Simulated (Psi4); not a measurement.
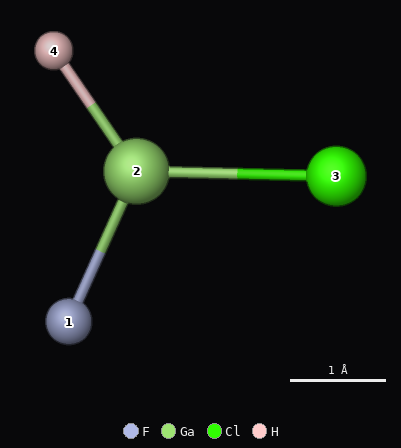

*The input geometry (ball-and-stick view, seen on its broad side; atoms are numbered from 1 in the order of the input). Sticks mark near contacts.*

Bond lengths as drawn: Cl–Ga 2.12 Å, F–Ga 1.74 Å and Ga–H 1.54 Å.

**Run report: GaHClF, single-point calculation**

- system: GaHClF
- method: B2PLYP/def2-TZVPD, RKS (Psi4 1.11)

The geometry comes from this level: PBE0-D4/def2-TZVP.

**Input file (input.inp)**
```
memory 1600 MB

molecule {
  0 1
  F     -1.686800     0.040400     0.266300
  Ga     0.024200     0.133600    -0.059000
  Cl     1.066200    -1.658900     0.391700
  H      0.652000     1.424600    -0.619400
  symmetry c1
}

set globals {
  basis                def2-TZVPD
  reference            rks
  puream               true
  scf_type             df
  num_frozen_docc      15
  dft_radial_points    150
  dft_spherical_points 974
}

E, wfn = energy('b2plyp', return_wfn=True)
print_variables()
```

Run as:
```bash
psi4 input.inp input.out -n 1
```

**Output**
```
Psi4 1.11 release

   => Loading Basis Set <=

    Name: DEF2-TZVPD
    Role: ORBITAL
    Keyword: BASIS

         ---------------------------------------------------------
                                   SCF
                              RKS Reference
                        1 Threads,   1525 MiB Core
         ---------------------------------------------------------

  ==> Geometry <==

    Molecular point group: c1
    Full point group: C1

    Geometry (in Angstrom), charge = 0, multiplicity = 1:

       Center              X                  Y                   Z               Mass
    ------------   -----------------  -----------------  -----------------  -----------------
         F           -1.747835876787     0.416492364485     0.152775832052    18.998403162730
         GA          -0.036835876787     0.509692364485    -0.172524167948    68.925573500000
         CL           1.005164123213    -1.282807635515     0.278175832052    34.968852682000
         H            0.590964123213     1.800692364485    -0.732924167948     1.007825032230

  Running in c1 symmetry.

  Rotational constants: A =      0.51994  B =      0.11303  C =      0.09284 [cm^-1]
  Rotational constants: A =  15587.55039  B =   3388.40496  C =   2783.36095 [MHz]
  Nuclear repulsion =  256.152621511389611

  Charge       = 0
  Multiplicity = 1
  Electrons    = 58
  Nalpha       = 29
  Nbeta        = 29

  ==> Algorithm <==

  SCF Algorithm Type is DF.
  DIIS enabled.
  MOM disabled.
  Fractional occupation disabled.
  Guess Type is SAD.
  Energy threshold   = 1.00e-06
  Density threshold  = 1.00e-06
  Integral threshold = 1.00e-12

  ==> Primary Basis <==

  Basis Set: DEF2-TZVPD
    Blend: DEF2-TZVPD
    Number of shells: 53
    Number of basis functions: 149
    Number of Cartesian functions: 169
    Spherical Harmonics?: true
    Max angular momentum: 3

  ==> DFT Potential <==

   => LibXC <=

    Version 7.1.2

   => Composite Functional: B2PLYP <=

    B2PLYP Double Hybrid Exchange-Correlation Functional

    Deriv               =              1
    GGA                 =           TRUE
    Meta                =          FALSE

    Exchange Hybrid     =           TRUE
    MP2 Hybrid          =           TRUE

   => Exchange Functionals <=

    0.4700     XC_GGA_X_B88

   => Exact (HF) Exchange <=

    0.5300               HF

   => Correlation Functionals <=

    0.7300     XC_GGA_C_LYP

   => MP2 Correlation <=

    0.2700       MP2

   => LibXC Density Thresholds  <==

    XC_GGA_C_LYP:  1.00E-14
    XC_GGA_X_B88:  1.00E-15

   => Molecular Quadrature <=

    Radial Scheme          =       TREUTLER
    Pruning Scheme         =           NONE
    Nuclear Scheme         =       TREUTLER

    Blocking Scheme        =         OCTREE
    BS radius alpha        =              1
    Pruning alpha          =              1
    Radial Points          =            150
    Spherical Points       =            974
    Total Points           =         562430
    Total Blocks           =           4038
    Max Points             =            256
    Max Functions          =            142
    Weights Tolerance      =       1.00E-15

   => Loading Basis Set <=

    Name: (DEF2-TZVPD AUX)
    Role: JKFIT
    Keyword: DF_BASIS_SCF

  ==> Integral Setup <==

  DFHelper Memory: AOs need 0.086 GiB; user supplied 0.086 GiB.
  SCF_SUBTYPE=INCORE selected. In-core MEM_DF algorithm will be used.
  Using in-core AOs.

  ==> MemDFJK: Density-Fitted J/K Matrices <==

    J tasked:                   Yes
    K tasked:                   Yes
    wK tasked:                   No
    Memory [MiB]:                88
    Algorithm:                 Core
    Schwarz Cutoff:           1E-12
    Mask sparsity (%):       2.3963
    Fitting Condition:        1E-10

   => Auxiliary Basis Set <=

  Basis Set: (DEF2-TZVPD AUX)
    Blend: DEF2-UNIVERSAL-JKFIT
    Number of shells: 129
    Number of basis functions: 489
    Number of Cartesian functions: 639
    Spherical Harmonics?: true
    Max angular momentum: 5

  Cached 50.0% of DFT collocation blocks in 0.909 [GiB].

  Minimum eigenvalue in the overlap matrix is 5.3244170128E-04.
  Reciprocal condition number of the overlap matrix is 8.2501932242E-05.
    Using symmetric orthogonalization.

  ==> Pre-Iterations <==

  SCF Guess: Superposition of Atomic Densities via on-the-fly atomic UHF (no occupation information).

   -------------------------
    Irrep   Nso     Nmo
   -------------------------
     A        149     149
   -------------------------
    Total     149     149
   -------------------------

  ==> Iterations <==

                           Total Energy        Delta E     RMS |[F,P]|

   @DF-RKS iter SAD: -2481.07518855760236   -2.48108e+03   0.00000e+00
   @DF-RKS iter   1: -2483.10271353462440   -2.02752e+00   2.11971e-02 ADIIS/DIIS
   @DF-RKS iter   2: -2439.78201646247408    4.33207e+01   7.92783e-02 ADIIS/DIIS
   @DF-RKS iter   3: -2484.16009356952964   -4.43781e+01   1.57256e-02 ADIIS/DIIS
   @DF-RKS iter   4: -2484.88802090791614   -7.27927e-01   7.29330e-04 ADIIS/DIIS
   @DF-RKS iter   5: -2484.89050940447032   -2.48850e-03   2.73690e-04 ADIIS/DIIS
   @DF-RKS iter   6: -2484.89130487960529   -7.95475e-04   7.39181e-05 DIIS
   @DF-RKS iter   7: -2484.89133603489518   -3.11553e-05   1.77386e-05 DIIS
   @DF-RKS iter   8: -2484.89133825953286   -2.22464e-06   5.22907e-06 DIIS
   @DF-RKS iter   9: -2484.89133849324617   -2.33713e-07   2.14982e-06 DIIS
   @DF-RKS iter  10: -2484.89133853068915   -3.74430e-08   5.14230e-07 DIIS
  Energy and wave function converged.

  ==> Post-Iterations <==

   Electrons on quadrature grid:
      Ntotal   =   57.9999999140 ; deviation = -8.598e-08

    Orbital Energies [Eh]
    ---------------------

    Doubly Occupied:

       1A   -375.231581     2A   -102.910551     3A    -46.904203
       4A    -41.481943     5A    -41.477715     6A    -41.476925
       7A    -25.320759     8A     -9.916797     9A     -7.554538
      10A     -7.551821    11A     -7.551237    12A     -5.925987
      13A     -4.135885    14A     -4.127703    15A     -4.125735
      16A     -1.308609    17A     -1.050319    18A     -1.043835
      19A     -1.041050    20A     -1.039825    21A     -1.033309
      22A     -0.926711    23A     -0.570629    24A     -0.498470
      25A     -0.491511    26A     -0.479325    27A     -0.420612
      28A     -0.401029    29A     -0.390616

    Virtual:

      30A     -0.023230    31A     -0.003030    32A      0.031544
      33A      0.039957    34A      0.064208    35A      0.069519
      36A      0.080631    37A      0.093851    38A      0.098183
      39A      0.111620    40A      0.121800    41A      0.128633
      42A      0.150654    43A      0.173979    44A      0.191794
      45A      0.203228    46A      0.215632    47A      0.228723
      48A      0.237661    49A      0.246727    50A      0.248848
      51A      0.271287    52A      0.280060    53A      0.291292
      54A      0.320276    55A      0.336838    56A      0.352904
      57A      0.380471    58A      0.384910    59A      0.385574
      60A      0.403591    61A      0.427314    62A      0.458958
      63A      0.511019    64A      0.562116    65A      0.578285
      66A      0.594982    67A      0.639304    68A      0.641883
      69A      0.677795    70A      0.683369    71A      0.685762
      72A      0.692805    73A      0.706320    74A      0.718367
      75A      0.724874    76A      0.750213    77A      0.781872
      78A      0.844051    79A      0.900669    80A      0.953038
      81A      0.986778    82A      1.024385    83A      1.040403
      84A      1.054756    85A      1.062933    86A      1.111351
      87A      1.146756    88A      1.177600    89A      1.191483
      90A      1.262046    91A      1.279130    92A      1.293480
      93A      1.296500    94A      1.393172    95A      1.515017
      96A      1.932344    97A      1.981921    98A      2.064230
      99A      2.064283   100A      2.091623   101A      2.108381
     102A      2.116383   103A      2.210902   104A      2.211159
     105A      2.247664   106A      2.268056   107A      2.295074
     108A      2.357797   109A      2.366987   110A      2.422899
     111A      2.424675   112A      2.437925   113A      2.454404
     114A      2.479678   115A      2.501264   116A      2.537460
     117A      2.574219   118A      2.625608   119A      2.638561
     120A      2.685119   121A      2.806218   122A      2.856830
     123A      3.022329   124A      3.067836   125A      3.468332
     126A      3.583145   127A      3.727606   128A      3.962896
     129A      4.001265   130A      4.359107   131A      4.542484
     132A      5.650361   133A      7.113719   134A      7.114457
     135A      7.120431   136A      7.132180   137A      7.199645
     138A      7.222383   139A      7.277448   140A      8.737347
     141A      8.747433   142A      8.816842   143A      8.871605
     144A      9.156241   145A     11.087757   146A     11.151257
     147A     11.488525   148A     25.482998   149A     57.788094

    Final Occupation by Irrep:
              A
    DOCC [    29 ]
    NA   [    29 ]
    NB   [    29 ]

  @DF-RKS Final Energy: -2484.89133853068915

   => Energetics <=

    Nuclear Repulsion Energy =            256.1526215113896114
    One-Electron Energy =               -3970.7553920765312796
    Two-Electron Energy =                1284.1248668972230007
    DFT Exchange-Correlation Energy =     -54.4134348627705151
    Empirical Dispersion Energy =           0.0000000000000000
    VV10 Nonlocal Energy =                  0.0000000000000000
    Total Energy =                      -2484.8913385306891541

Computation Completed

Properties will be evaluated at   0.000000,   0.000000,   0.000000 [a0]

Properties computed using the SCF density matrix

 Multipole Moments:

 ------------------------------------------------------------------------------------
     Multipole            Electronic (a.u.)      Nuclear  (a.u.)        Total (a.u.)
 ------------------------------------------------------------------------------------

 L = 1.  Multiply by 2.5417464519 to convert [e a0] to [Debye]
 Dipole X            :         -0.9595551            1.5237224            0.5641673
 Dipole Y            :          1.4869037           -0.8657645            0.6211392
 Dipole Z            :         -0.3574459            0.0430825           -0.3143635
 Magnitude           :                                                    0.8960597

 ------------------------------------------------------------------------------------

	total time  =         16 seconds =       0.27 minutes

   => Loading Basis Set <=

    Name: (DEF2-TZVPD AUX)
    Role: RIFIT
    Keyword: DF_BASIS_MP2

	 --------------------------------------------------------
	                          DF-MP2
	      2nd-Order Density-Fitted Moller-Plesset Theory
	              RMP2 Wavefunction,   1 Threads

	 --------------------------------------------------------

   => Auxiliary Basis Set <=

  Basis Set: (DEF2-TZVPD AUX)
    Blend: DEF2-TZVPD-RI
    Number of shells: 110
    Number of basis functions: 420
    Number of Cartesian functions: 543
    Spherical Harmonics?: true
    Max angular momentum: 5

	 --------------------------------------------------------
	                 NBF =   149, NAUX =   420
	 --------------------------------------------------------
	   CLASS    FOCC     OCC    AOCC    AVIR     VIR    FVIR
	   PAIRS      15      29      14     120     120       0
	 --------------------------------------------------------

	-----------------------------------------------------------
	 ==================> DF-MP2 Energies <====================
	-----------------------------------------------------------
	 Reference Energy          =   -2484.8913385306891541 [Eh]
	 Singles Energy            =      -0.0000000000000000 [Eh]
	 Same-Spin Energy          =      -0.2255967325370925 [Eh]
	 Opposite-Spin Energy      =      -0.5783663931635662 [Eh]
	 Correlation Energy        =      -0.8039631257006588 [Eh]
	 Total Energy              =   -2485.6953016563898018 [Eh]
	-----------------------------------------------------------
	 ================> DF-SCS-MP2 Energies <==================
	-----------------------------------------------------------
	 SCS Same-Spin Scale       =       0.3333333333333333 [-]
	 SCS Opposite-Spin Scale   =       1.2000000000000000 [-]
	 SCS Same-Spin Energy      =      -0.0751989108456975 [Eh]
	 SCS Opposite-Spin Energy  =      -0.6940396717962795 [Eh]
	 SCS Correlation Energy    =      -0.7692385826419770 [Eh]
	 SCS Total Energy          =   -2485.6605771133313283 [Eh]
	-----------------------------------------------------------

    B2PLYP Energy Summary
    ---------------------
    DFT Reference Energy                  = -2484.8913385306891541
    Scaled MP2 Correlation                =    -0.2170700439391779
    @Final double-hybrid DFT total energy = -2485.1084085746283563

	total time  =          1 seconds =       0.02 minutes

  Variable Map:
  ----------------------------------------------------------------------------
  "B2PLYP DOUBLE-HYBRID CORRECTION ENERGY" =>      -0.217070043939
  "B2PLYP TOTAL ENERGY"                    =>   -2485.108408574628
  "CURRENT ENERGY"                         =>   -2485.108408574628
  "CURRENT REFERENCE ENERGY"               =>   -2484.891338530689
  "DD SOLVATION ENERGY"                    =>       0.000000000000
  "DFT FUNCTIONAL TOTAL ENERGY"            =>   -2484.891338530689
  "DFT TOTAL ENERGY"                       =>   -2485.108408574628
  "DFT VV10 ENERGY"                        =>       0.000000000000
  "DFT XC ENERGY"                          =>     -54.413434862771
  "DOUBLE-HYBRID CORRECTION ENERGY"        =>      -0.217070043939
  "GRID ELECTRONS ALPHA"                   =>      28.999999957010
  "GRID ELECTRONS BETA"                    =>      28.999999957010
  "GRID ELECTRONS TOTAL"                   =>      57.999999914020
  "NUCLEAR REPULSION ENERGY"               =>     256.152621511390
  "ONE-ELECTRON ENERGY"                    =>   -3970.755392076531
  "PCM POLARIZATION ENERGY"                =>       0.000000000000
  "PE ENERGY"                              =>       0.000000000000
  "SCF ITERATION ENERGY"                   =>   -2484.891338530689
  "SCF ITERATIONS"                         =>      10.000000000000
  "SCF TOTAL ENERGY"                       =>   -2484.891338530689
  "TWO-ELECTRON ENERGY"                    =>    1284.124866897223
  "XC GRID RADIAL POINTS"                  =>     150.000000000000
  "XC GRID SPHERICAL POINTS"               =>     974.000000000000
  "XC GRID TOTAL POINTS"                   =>  562430.000000000000

  Array Variable Map:
  ----------------------------------------------------------------------------
  "CURRENT DIPOLE"                         =>       0.564167295802 ... -0.314363452093 1 by 3
  "SCF DIPOLE"                             =>       0.564167295802 ... -0.314363452093 1 by 3
  "SCF TOTAL ENERGIES"                     =>   -2481.075188557602 ... -2484.891338530689 1 by 11

    Psi4 run time: 0:00:16.38
```

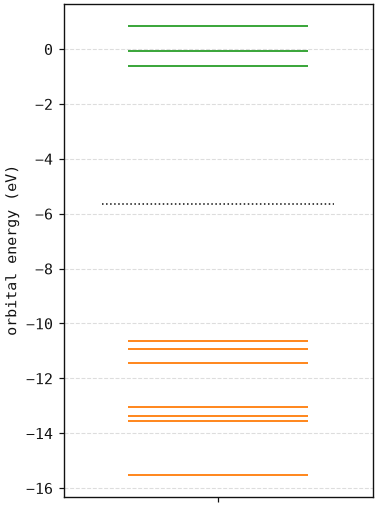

*Orbital energies near the frontier; the dotted line parts filled from empty levels, and levels within 0.02 eV of each other stand side by side.*

Highest filled −10.63 eV, lowest empty −0.63 eV, 10.00 eV apart.

**Summary**

```csv
quantity,value
outcome,converged
total energy,−2485.108409 hartree
SCF energy,−2484.891339 hartree
basis functions,149
HOMO,−10.63 eV
LUMO,−0.63 eV
hardware,"1 thread of Intel Xeon (Granite Rapids), 128 GiB of memory available, shared host"
wall time,17 s
peak memory,1.3 GiB
```
